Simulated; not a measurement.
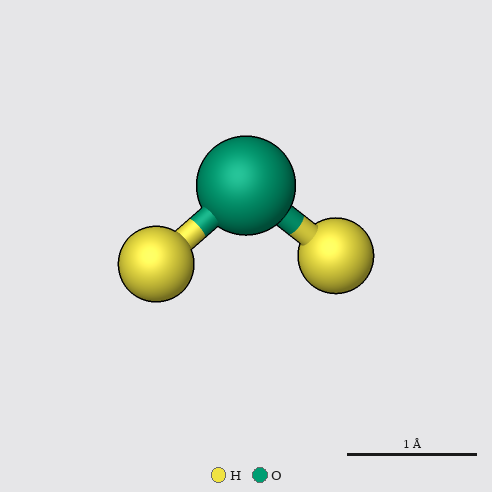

Ball-and-stick drawing of a structure.

The geometry was computed by an optimisation with PBE0-D4/def2-TZVP.

> Which formula does it have?

H₂O, 3 atoms: 2 hydrogen and 1 oxygen.

> Give the symmetry (Schoenflies symbol).

C2v.

More results for the same structure follow; atom numbers are the same in all pictures, views and colours differ.

## Geometry

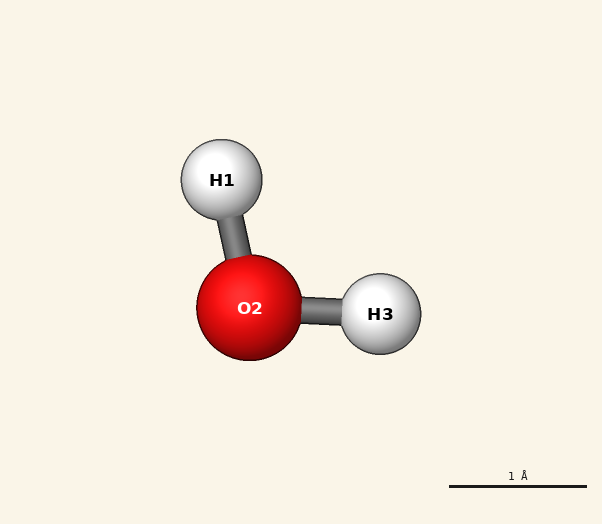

The atoms are numbered.

What are the angles H1–O2–H3?

| angle | degrees |
| --- | --- |
| H1–O2–H3 | 105.1 |

## Dipole moment

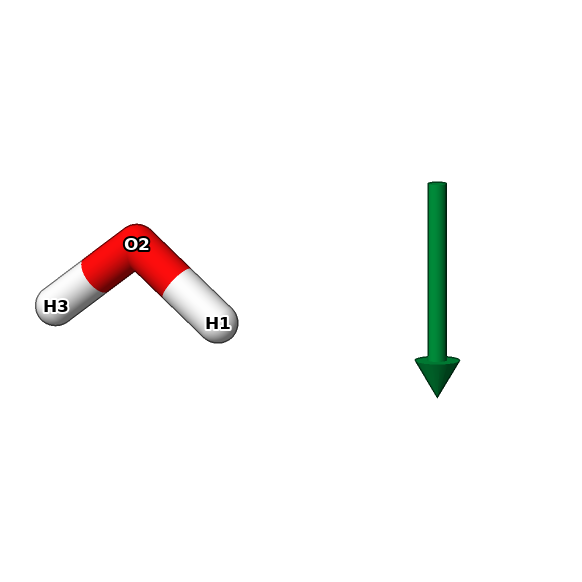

The arrow beside the molecule shows the direction of the dipole moment, from the negative to the positive end (its length means nothing). Properties computed with RKS PBE0-D4/def2-TZVP.

> Estimate the dipole moment.

2.07 D; it points from the side of O2 to the side of H1, H3 (the outermost atoms at the two ends).

## Vibrations

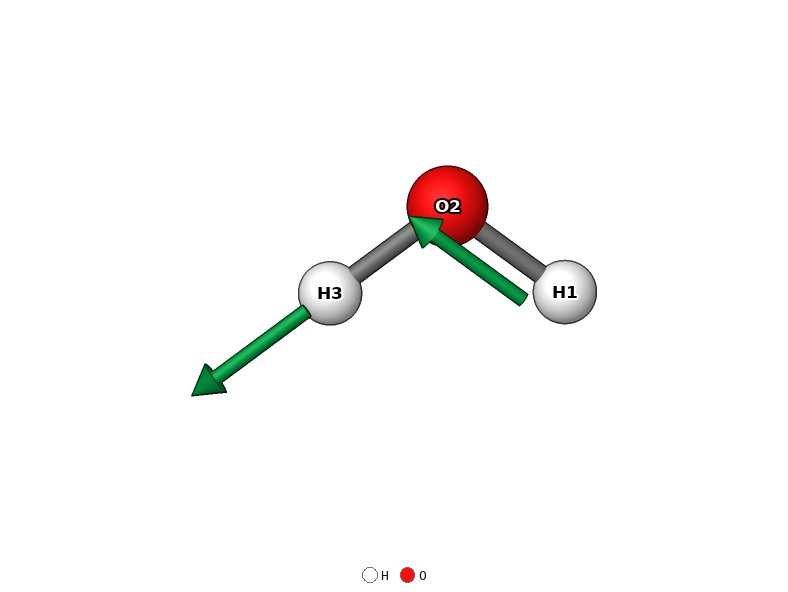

The arrows show one normal mode. Harmonic vibrations computed with RKS PBE0-D4/def2-TZVP at a stationary point of the same level.

> What kind of motion is it?

Mostly out-of-phase stretching of 2 O–H bonds.

> Estimate its harmonic wavenumber.

3960 cm⁻¹; it is mode 3 of 3 counted from the lowest.

## Charges

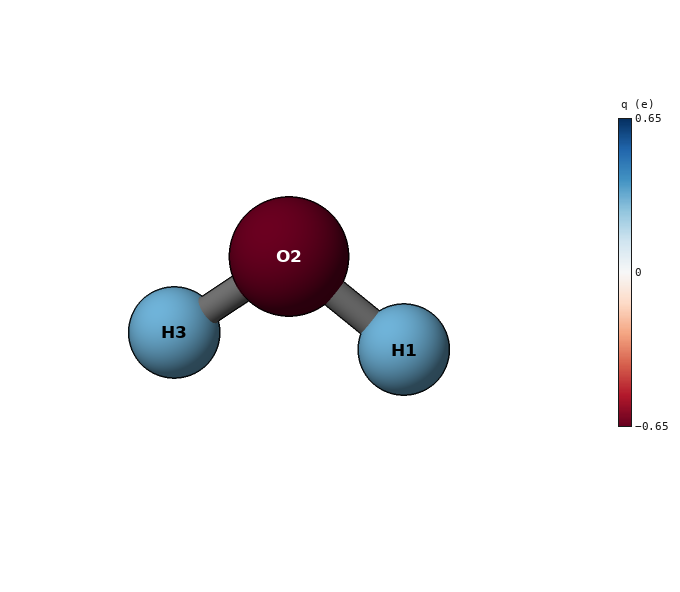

Atoms are coloured by their Mulliken charges. Method: RKS PBE0-D4/def2-TZVP.

List the Mulliken charges.

```tsv
atom	value (e)
H1	0.32
O2	−0.65
H3	0.32
```

Mulliken values depend strongly on the basis set and can even reverse the polarity of a bond.

Wall times with 3 atoms in the input: PBE0-D4/def2-TZVP relaxation, 0.96 s; PBE0-D4/def2-TZVP vibrational analysis, 2.2 s. They ran on 5 threads of AMD EPYC 7R13. Launch command: `dft run in.yaml --threads 5 --pin off --events-out ev --progress --plain --max-ram 66560MiB --backend cpu`. Each time covers all that its run computed. The hosts were shared with other jobs. The program was a development build.
